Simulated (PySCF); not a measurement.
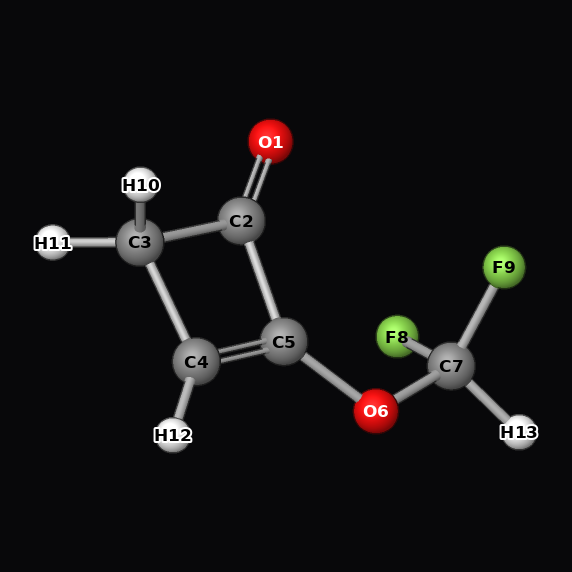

The questions are on isotropic NMR shieldings of the H atoms. Geometry: an end point of a reaction path computed with GFN2-xTB. Level of theory: GIAO PBE0/pcSseg-1 NMR shielding, non-relativistic, gas phase (PySCF 2.14.0).

List the isotropic NMR shieldings of the H atoms.

```json
{"atom": "H10", "σ (ppm)": "28.73"}
{"atom": "H11", "σ (ppm)": "28.72"}
{"atom": "H12", "σ (ppm)": "24.15"}
{"atom": "H13", "σ (ppm)": "25.11"}
```

Cost: the PBE0/pcSseg-1 NMR shielding run behind this (13 atoms in its input) took 19 s of wall time on one thread of Arm Neoverse V1, with a peak memory of 0.79 GiB. The host was shared with other jobs.
